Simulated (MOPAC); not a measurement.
Run report: BSiH3BrOF, geometry relaxation (part 1 of 3)

The run: geometry relaxation of BSiH3BrOF, SMILES OB(F)[SiH2]Br. Method and program: PM3, closed shell (MOPAC 23.2.5).

The atoms were displaced at random from an optimised geometry.

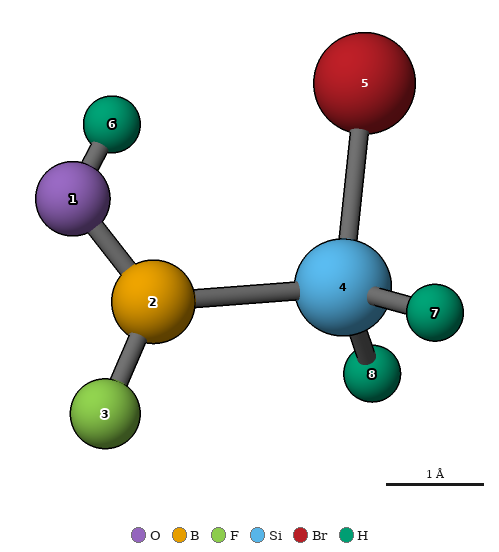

**Figure 1.** The input geometry (ball-and-stick view, seen at a tilt; atoms are numbered from 1 in the order of the input). Bond lengths as drawn: Br–Si 2.21 Å, B–F 1.34 Å, B–O 1.35 Å, B–Si 2.06 Å, H–O 0.93 Å and H–Si 1.47 to 1.49 Å.

## Key numbers

- outcome: converged
- total energy: −48.029874 hartree
- dispersion energy: 0.000000 hartree
- heat of formation: −198.44 kcal/mol
- basis functions: 23
- largest force: 0.000 eV/Å
- HOMO: −11.24 eV
- LUMO: −1.13 eV
- dipole moment: 1.25 D
- hardware: 1 thread of Arm Neoverse N1, 16 GiB of memory available, shared host
- peak memory: 0.091 GiB

MOPAC's energies along a path are heats of formation.

## The input (mol.mop)
```
PM3 CYCLES=300 DISP PRECISE GNORM=0.05 BONDS AUX(PRECISION=6) THREADS=1
BBrFH3OSi charge 0

O      0.932924 1     0.845093 1     1.445293 1
B      0.778970 1    -0.288141 1     0.725514 1
F      1.518074 1    -1.346390 1     1.072902 1
Si    -0.557655 1    -0.386839 1    -0.837619 1
Br    -1.468111 1     1.626239 1    -0.917620 1
H      0.383736 1     1.537846 1     1.160940 1
H      0.107855 1    -0.646754 1    -2.120173 1
H     -1.632403 1    -1.398242 1    -0.610612 1
```

Launch command:
```bash
mopac mol.mop
```

## Output
```
MOPAC v23.2.5
PM3 CALCULATION RESULTS

 *  PM3        - The PM3 Hamiltonian to be used
 *  PRECISE    - TIGHTER CRITERIA TO BE USED
 *  THREADS=1  - MULTI-THREADING NOT USED
 *  CYCLES=    - DO A MAXIMUM OF 300 STEPS
 *  GNORM      - EXIT WHEN GRADIENT NORM DROPS BELOW 0.050
 *  AUX        - OUTPUT AUXILIARY INFORMATION
 *  DISP       - PRINT DISPERSION AND HYDROGEN BOND ENERGIES
 *  BONDS      - FINAL BOND-ORDER MATRIX TO BE PRINTED
PM3 CYCLES=300 DISP PRECISE GNORM=0.05 BONDS AUX(PRECISION=6) THREADS=1
 BBrFH3OSi charge 0

   ATOM   CHEMICAL          X               Y               Z
  NUMBER   SYMBOL      (ANGSTROMS)     (ANGSTROMS)     (ANGSTROMS)

     1       O          0.93292400  *   0.84509300  *   1.44529300  *
     2       B          0.77897000  *  -0.28814100  *   0.72551400  *
     3       F          1.51807400  *  -1.34639000  *   1.07290200  *
     4      Si         -0.55765500  *  -0.38683900  *  -0.83761900  *
     5      Br         -1.46811100  *   1.62623900  *  -0.91762000  *
     6       H          0.38373600  *   1.53784600  *   1.16094000  *
     7       H          0.10785500  *  -0.64675400  *  -2.12017300  *
     8       H         -1.63240300  *  -1.39824200  *  -0.61061200  *

          CARTESIAN COORDINATES

    NO.       ATOM           X           Y           Z

     1         O          0.9329      0.8451      1.4453
     2         B          0.7790     -0.2881      0.7255
     3         F          1.5181     -1.3464      1.0729
     4        Si         -0.5577     -0.3868     -0.8376
     5        Br         -1.4681      1.6262     -0.9176
     6         H          0.3837      1.5378      1.1609
     7         H          0.1079     -0.6468     -2.1202
     8         H         -1.6324     -1.3982     -0.6106

           Empirical Formula: H3 O B F Si Br  =     8 atoms

      MOLECULAR POINT GROUP   :   Cs

      RHF CALCULATION, NO. OF DOUBLY OCCUPIED LEVELS = 15

          Geometry optimization using EF

          DIAGONAL MATRIX USED AS START HESSIAN
```

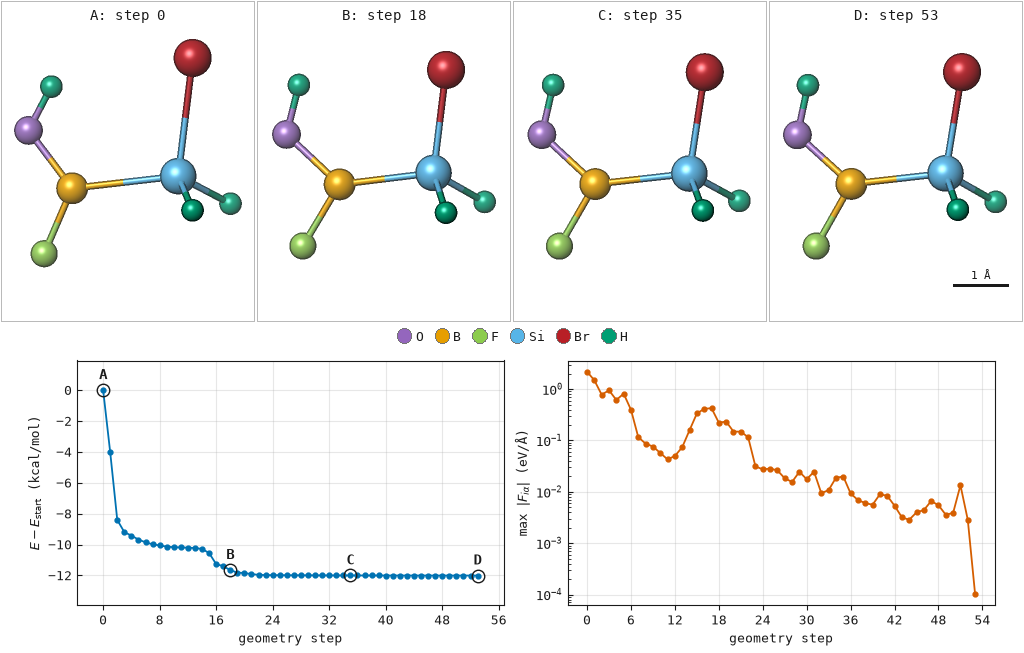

**Figure 2.** Frames of the relaxation (ball-and-stick view, seen at a tilt) above the curves, on which the letters mark them (steps are counted from 0).

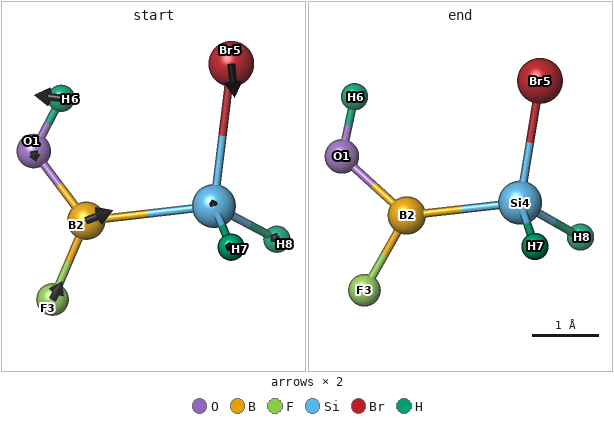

**Figure 3.** Before (left) and after (right) the relaxation, at one scale (ball-and-stick view, seen at a tilt). The black arrows give the displacements, magnified 2 times. After 53 geometry steps the energy has fallen by 12.0 kcal/mol. The largest force component goes from 2.2 to 0.0001 eV/Å. The atom that moves furthest after the best rigid fit is Br5 (0.26 Å). By element the largest moves are Br 0.26 Å, B 0.23 Å, H 0.22 Å, F 0.16 Å, O 0.08 Å, Si 0.05 Å. Among the contacts that change: Si4–Br5 2.211 → 1.906 Å, B2–Si4 2.059 → 1.829 Å, Si4–H7 1.468 → 1.496 Å, O1–B2 1.351 → 1.368 Å. Among the angles that change: O1–B2–F3 117.5° → 100.3°, O1–B2–Si4 121.2° → 132.3°, F3–B2–Si4 121.2° → 127.4°. (Atoms are counted from 1 in the order of the input.)

```
 CYCLE:     1 TIME:   0.008 TIME LEFT:  2.00D  GRAD.:    94.533 HEAT: -186.4291
 CYCLE:     2 TIME:   0.008 TIME LEFT:  2.00D  GRAD.:    72.494 HEAT: -190.4463
 CYCLE:     3 TIME:   0.008 TIME LEFT:  2.00D  GRAD.:    37.450 HEAT: -194.8340
 CYCLE:     4 TIME:   0.000 TIME LEFT:  2.00D  GRAD.:    40.073 HEAT: -195.6226
 CYCLE:     5 TIME:   0.008 TIME LEFT:  2.00D  GRAD.:    31.299 HEAT: -195.8488
 CYCLE:     6 TIME:   0.008 TIME LEFT:  2.00D  GRAD.:    30.412 HEAT: -196.1048
 CYCLE:     7 TIME:   0.000 TIME LEFT:  2.00D  GRAD.:    15.046 HEAT: -196.2851
 CYCLE:     8 TIME:   0.008 TIME LEFT:  2.00D  GRAD.:     6.017 HEAT: -196.4101
 CYCLE:     9 TIME:   0.000 TIME LEFT:  2.00D  GRAD.:     5.278 HEAT: -196.4866
 CYCLE:    10 TIME:   0.008 TIME LEFT:  2.00D  GRAD.:     4.750 HEAT: -196.5619
 CYCLE:    11 TIME:   0.008 TIME LEFT:  2.00D  GRAD.:     3.111 HEAT: -196.6015
 CYCLE:    12 TIME:   0.000 TIME LEFT:  2.00D  GRAD.:     2.071 HEAT: -196.6147
 CYCLE:    13 TIME:   0.008 TIME LEFT:  2.00D  GRAD.:     2.798 HEAT: -196.6332
 CYCLE:    14 TIME:   0.000 TIME LEFT:  2.00D  GRAD.:     3.538 HEAT: -196.6537
 CYCLE:    15 TIME:   0.008 TIME LEFT:  2.00D  GRAD.:     5.256 HEAT: -196.7119
 CYCLE:    16 TIME:   0.000 TIME LEFT:  2.00D  GRAD.:    10.183 HEAT: -196.9768
 CYCLE:    17 TIME:   0.008 TIME LEFT:  2.00D  GRAD.:    12.707 HEAT: -197.6961
 CYCLE:    18 TIME:   0.008 TIME LEFT:  2.00D  GRAD.:    21.138 HEAT: -197.8274
 CYCLE:    19 TIME:   0.000 TIME LEFT:  2.00D  GRAD.:    10.162 HEAT: -198.0842
 CYCLE:    20 TIME:   0.008 TIME LEFT:  2.00D  GRAD.:    10.563 HEAT: -198.2441
 CYCLE:    21 TIME:   0.000 TIME LEFT:  2.00D  GRAD.:     8.335 HEAT: -198.2748
 CYCLE:    22 TIME:   0.008 TIME LEFT:  2.00D  GRAD.:     6.495 HEAT: -198.3435
 CYCLE:    23 TIME:   0.000 TIME LEFT:  2.00D  GRAD.:     4.845 HEAT: -198.3892
 CYCLE:    24 TIME:   0.008 TIME LEFT:  2.00D  GRAD.:     2.100 HEAT: -198.4062
 CYCLE:    25 TIME:   0.000 TIME LEFT:  2.00D  GRAD.:     1.277 HEAT: -198.4117
 CYCLE:    26 TIME:   0.008 TIME LEFT:  2.00D  GRAD.:     1.233 HEAT: -198.4144
 CYCLE:    27 TIME:   0.000 TIME LEFT:  2.00D  GRAD.:     1.235 HEAT: -198.4170
 CYCLE:    28 TIME:   0.008 TIME LEFT:  2.00D  GRAD.:     0.986 HEAT: -198.4199
 CYCLE:    29 TIME:   0.000 TIME LEFT:  2.00D  GRAD.:     0.705 HEAT: -198.4211
 CYCLE:    30 TIME:   0.000 TIME LEFT:  2.00D  GRAD.:     0.977 HEAT: -198.4234
 CYCLE:    31 TIME:   0.008 TIME LEFT:  2.00D  GRAD.:     0.779 HEAT: -198.4244
 CYCLE:    32 TIME:   0.000 TIME LEFT:  2.00D  GRAD.:     0.992 HEAT: -198.4272
 CYCLE:    33 TIME:   0.008 TIME LEFT:  2.00D  GRAD.:     0.582 HEAT: -198.4281
 CYCLE:    34 TIME:   0.000 TIME LEFT:  2.00D  GRAD.:     0.511 HEAT: -198.4289
 CYCLE:    35 TIME:   0.008 TIME LEFT:  2.00D  GRAD.:     0.803 HEAT: -198.4300
 CYCLE:    36 TIME:   0.000 TIME LEFT:  2.00D  GRAD.:     0.890 HEAT: -198.4312
 CYCLE:    37 TIME:   0.000 TIME LEFT:  2.00D  GRAD.:     0.494 HEAT: -198.4322
 CYCLE:    38 TIME:   0.008 TIME LEFT:  2.00D  GRAD.:     0.287 HEAT: -198.4324
 CYCLE:    39 TIME:   0.000 TIME LEFT:  2.00D  GRAD.:     0.269 HEAT: -198.4326
 CYCLE:    40 TIME:   0.008 TIME LEFT:  2.00D  GRAD.:     0.316 HEAT: -198.4327
 CYCLE:    41 TIME:   0.000 TIME LEFT:  2.00D  GRAD.:     0.511 HEAT: -198.4331
 CYCLE:    42 TIME:   0.008 TIME LEFT:  2.00D  GRAD.:     0.438 HEAT: -198.4334
 CYCLE:    43 TIME:   0.000 TIME LEFT:  2.00D  GRAD.:     0.234 HEAT: -198.4338
 CYCLE:    44 TIME:   0.000 TIME LEFT:  2.00D  GRAD.:     0.141 HEAT: -198.4339
 CYCLE:    45 TIME:   0.008 TIME LEFT:  2.00D  GRAD.:     0.128 HEAT: -198.4340
 CYCLE:    46 TIME:   0.000 TIME LEFT:  2.00D  GRAD.:     0.153 HEAT: -198.4342
 CYCLE:    47 TIME:   0.008 TIME LEFT:  2.00D  GRAD.:     0.185 HEAT: -198.4343
 CYCLE:    48 TIME:   0.000 TIME LEFT:  2.00D  GRAD.:     0.331 HEAT: -198.4347
 CYCLE:    49 TIME:   0.008 TIME LEFT:  2.00D  GRAD.:     0.281 HEAT: -198.4349
 CYCLE:    50 TIME:   0.008 TIME LEFT:  2.00D  GRAD.:     0.181 HEAT: -198.4355
 CYCLE:    51 TIME:   0.000 TIME LEFT:  2.00D  GRAD.:     0.187 HEAT: -198.4359
 CYCLE:    52 TIME:   0.008 TIME LEFT:  2.00D  GRAD.:     0.510 HEAT: -198.4365
 CYCLE:    53 TIME:   0.000 TIME LEFT:  2.00D  GRAD.:     0.107 HEAT: -198.4368
 CYCLE:    54 TIME:   0.008 TIME LEFT:  2.00D  GRAD.:     0.006 HEAT: -198.4368

     GRADIENT =  0.00591 IS LESS THAN CUTOFF =  0.05000

 -------------------------------------------------------------------------------
 PM3 CYCLES=300 DISP PRECISE GNORM=0.05 BONDS AUX(PRECISION=6) THREADS=1
 BBrFH3OSi charge 0

     GEOMETRY OPTIMISED USING EIGENVECTOR FOLLOWING (EF).
     SCF FIELD WAS ACHIEVED

                              PM3 CALCULATION

          FINAL HEAT OF FORMATION =       -198.43684 KCAL/MOL =    -830.25973 KJ/MOL

          TOTAL ENERGY            =     -30139.20090 KCAL/MOL = ELECTRONIC ENERGY + CORE-CORE REPULSION
          ENERGY OF ATOMS         =      29940.76406 KCAL/MOL
                              SUM =       -198.43684 KCAL/MOL
          DISPERSION ENERGY       =          0.00000 KCAL/MOL
                              SUM =       -198.43684 KCAL/MOL = FINAL HEAT OF FORMATION

          TOTAL ENERGY            =      -1306.95945 EV
          ELECTRONIC ENERGY       =      -3210.76402 EV
          CORE-CORE REPULSION     =       1903.80457 EV
          COSMO AREA              =        128.90 SQUARE ANGSTROMS
          COSMO VOLUME            =        120.86 CUBIC ANGSTROMS

          GRADIENT NORM           =          0.00591          =       0.00209 PER ATOM
          IONIZATION POTENTIAL    =         11.238788 EV
          HOMO LUMO ENERGIES (EV) =        -11.239 -1.126
          NO. OF FILLED LEVELS    =         15
          MOLECULAR WEIGHT        =        156.8210         POINT GROUP:  Cs

          MOLECULAR DIMENSIONS (Angstroms)

            Atom       Atom       Distance
           Br     5    F     3     4.31298
            H     6    H     8     4.07784
            H     6    H     7     2.35379

          SCF CALCULATIONS        =         62

          WALL-CLOCK TIME         =      0.242 SECONDS
          COMPUTATION TIME        =      0.163 SECONDS

   ATOM   CHEMICAL          X               Y               Z
  NUMBER   SYMBOL      (ANGSTROMS)     (ANGSTROMS)     (ANGSTROMS)

     1       O          0.96667235  *   0.77526102  *   1.46056748  *
     2       B          0.61672602  *  -0.21483023  *   0.58311446  *
     3       F          1.41287860  *  -1.21182786  *   1.01383491  *
     4      Si         -0.57404848  *  -0.26507790  *  -0.80376599  *
     5      Br         -1.38240796  *   1.45878549  *  -0.89824119  *
     6       H          0.54139406  *   1.61500375  *   1.37848610  *
     7       H          0.13382252  *  -0.53680123  *  -2.09338683  *
     8       H         -1.63897842  *  -1.28320562  *  -0.54425192  *

                             CARTESIAN COORDINATES

   1    O        0.966672348     0.775261022     1.460567482
   2    B        0.616726017    -0.214830231     0.583114457
   3    F        1.412878599    -1.211827860     1.013834914
   4   Si       -0.574048480    -0.265077903    -0.803765989
   5   Br       -1.382407959     1.458785487    -0.898241187
   6    H        0.541394065     1.615003748     1.378486098
   7    H        0.133822515    -0.536801233    -2.093386828
   8    H       -1.638978418    -1.283205618    -0.544251922

           Empirical Formula: H3 O B F Si Br  =     8 atoms

      MOLECULAR POINT GROUP   :   Cs

                  EIGENVALUES
 -38.53975 -25.84253 -21.39592 -19.60031 -19.23086 -17.66588 -16.74558 -16.15031
 -15.37637 -14.93622 -14.28677 -13.60181 -13.36242 -11.63939 -11.23879  -1.12612
   0.00769   0.90126   1.01022   2.11982   3.62868   4.24391   6.13510

              NET ATOMIC CHARGES AND DIPOLE CONTRIBUTIONS

  ATOM NO.   TYPE          CHARGE      No. of ELECS.   s-Pop       p-Pop
    1          O          -0.219930        6.2199     1.70616     4.51377
    2          B          -0.165197        3.1652     1.11363     2.05157
    3          F          -0.108578        7.1086     1.58611     5.52247
    4         Si           0.726800        3.2732     0.86706     2.40614
    5         Br          -0.340663        7.3407     1.67125     5.66942
    6          H           0.212711        0.7873     0.78729
    7          H          -0.052571        1.0526     1.05257
    8          H          -0.052573        1.0526     1.05257
 DIPOLE           X         Y         Z       TOTAL
 POINT-CHG.    -1.056    -1.219    -1.796     2.414
 HYBRID         0.337     0.906     0.822     1.269
 SUM           -0.719    -0.313    -0.974     1.251

          ATOMIC ORBITAL ELECTRON POPULATIONS

     Atom    s        px        py        pz
    1  O   1.70616   1.62444   1.26657   1.62276
    2  B   1.11363   0.67530   0.65491   0.72136
    3  F   1.58611   1.82269   1.80586   1.89392
    4 Si   0.86706   0.82914   0.71737   0.85963
    5 Br   1.67125   1.93410   1.75191   1.98340
    6  H   0.78729
    7  H   1.05257
    8  H   1.05257

          BONDING CONTRIBUTION OF EACH M.O.

  1.1674  1.7811  1.4407  0.9005  1.1984  0.8317  0.5012  0.6954  0.7959  0.5339
  0.6814  0.8798  0.6726  1.4534  1.2640 -1.8295 -1.8864 -1.7830 -1.9845 -1.6953
 -1.9107 -1.7930 -1.9153

            (VALENCIES)   BOND ORDERS

     1  O     (2.411)     2  B 1.358     6  H 0.922     3  F 0.077     4 Si 0.032

     2  B     (3.451)     1  O 1.358     3  F 1.131     4 Si 0.925     5 Br 0.012

     3  F     (1.266)     2  B 1.131     1  O 0.077     6  H 0.025     4 Si 0.020

     4 Si     (3.797)     7  H 0.968     8  H 0.968     2  B 0.925     5 Br 0.884     1  O 0.032     3  F 0.020

     5 Br     (0.924)     4 Si 0.884     2  B 0.012

     6  H     (0.955)     1  O 0.922     3  F 0.025

     7  H     (0.997)     4 Si 0.968

     8  H     (0.997)     4 Si 0.968

 *                    *
 * JOB ENDED NORMALLY *
 *                    *

 TOTAL JOB TIME:             0.24 SECONDS

 == MOPAC DONE ==
```

## Trajectory as extended XYZ (Å, eV, eV/Å), 54 frames, from step=0 to step=53
```
8
Properties=species:S:1:pos:R:3:forces:R:3 step=0 energy=-8.08433
O     0.9329    0.8451    1.4453    1.3418  -1.1044   0.9974
B     0.7790   -0.2881    0.7255   -1.7658  -0.5712  -2.1920
F     1.5181   -1.3464    1.0729    0.0609   0.9031   0.4633
Si   -0.5577   -0.3868   -0.8376    0.8283  -0.1801   1.1948
Br   -1.4681    1.6262   -0.9176    0.0485  -0.1079   0.0221
H     0.3837    1.5378    1.1609   -0.6422   0.8422  -0.3419
H     0.1079   -0.6468   -2.1202    0.1502   0.0823  -0.2278
H    -1.6324   -1.3982   -0.6106   -0.0217   0.1360   0.0842
8
Properties=species:S:1:pos:R:3:forces:R:3 step=1 energy=-8.25854
O     0.9502    0.8214    1.4747   -0.9900  -0.2679  -1.4839
B     0.7511   -0.2996    0.6543   -0.6940   0.4615   0.0197
F     1.5174   -1.3247    1.0823   -0.3789   1.1375  -0.0438
Si   -0.5462   -0.3876   -0.8081    0.8222  -0.2048   0.5033
Br   -1.4711    1.6281   -0.9246    0.0563  -0.0897   0.0603
H     0.3734    1.5566    1.1500    1.1327  -1.2896   0.7053
H     0.1102   -0.6438   -2.1286    0.0244   0.1216   0.0839
H    -1.6328   -1.3949   -0.6102    0.0273   0.1314   0.1552
8
Properties=species:S:1:pos:R:3:forces:R:3 step=2 energy=-8.44880
O     0.9392    0.7737    1.4261   -0.2885  -0.0598  -0.3834
B     0.7090   -0.3012    0.5970   -0.1244  -0.2440   0.4455
F     1.5048   -1.2754    1.0959   -0.2984   0.7374  -0.2449
Si   -0.5138   -0.3924   -0.7636    0.1298  -0.3860  -0.7779
Br   -1.4656    1.6304   -0.9200    0.0652  -0.0600   0.1023
H     0.3834    1.5245    1.2042    0.4524  -0.3012   0.2282
H     0.1157   -0.6328   -2.1324   -0.0763   0.1451   0.4310
H    -1.6316   -1.3873   -0.6129    0.1403   0.1684   0.1991
```
